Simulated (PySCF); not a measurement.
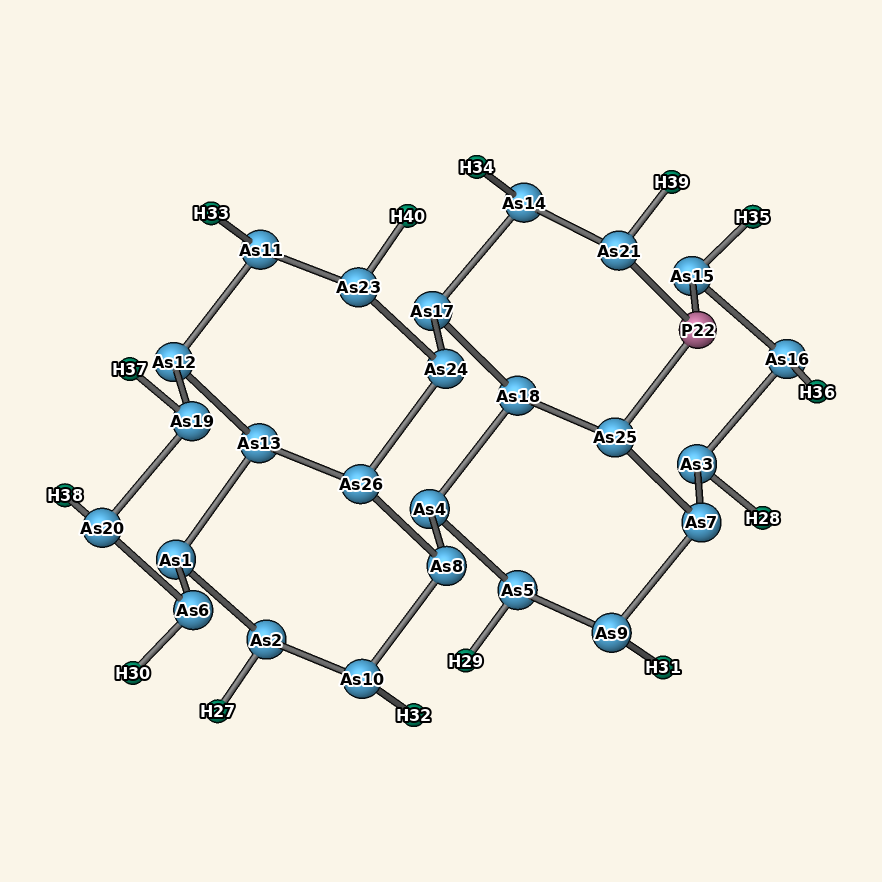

The questions are on Hirshfeld charges. The computed structure is the end point of a GFN2-xTB optimisation. No frequency run is at hand to confirm it as a minimum. Method: PBE/def2-SVP, gas phase (PySCF 2.14.0).

List the Hirshfeld charges.

| atom | value (e) |
| --- | --- |
| As1 | 0.01 |
| As2 | 0.03 |
| As3 | 0.03 |
| As4 | 0.01 |
| As5 | 0.03 |
| As6 | 0.03 |
| As7 | 0.01 |
| As8 | 0.00 |
| As9 | 0.03 |
| As10 | 0.04 |
| As11 | 0.03 |
| As12 | 0.01 |
| As13 | −0.01 |
| As14 | 0.03 |
| As15 | 0.05 |
| As16 | 0.05 |
| As17 | 0.01 |
| As18 | 0.00 |
| As19 | 0.03 |
| As20 | 0.05 |
| As21 | 0.04 |
| P22 | −0.04 |
| As23 | 0.03 |
| As24 | 0.00 |
| As25 | 0.01 |
| As26 | 0.00 |
| H27 | −0.04 |
| H28 | −0.03 |
| H29 | −0.04 |
| H30 | −0.03 |
| H31 | −0.04 |
| H32 | −0.04 |
| H33 | −0.04 |
| H34 | −0.04 |
| H35 | −0.03 |
| H36 | −0.04 |
| H37 | −0.03 |
| H38 | −0.04 |
| H39 | −0.04 |
| H40 | −0.04 |

The geometry is semi-empirical. Around As, P such bond lengths and angles can be off by a tenth of an ångström or more and by several degrees, and values that hang on the shape move with them.

Cost: the TDDFT PBE/def2-SVP run behind this (40 atoms in its input) took 2.5 min of wall time on 4 threads of Intel Xeon Platinum 8259CL, with a peak memory of 3.3 GiB. The host was shared, so the time is rough.
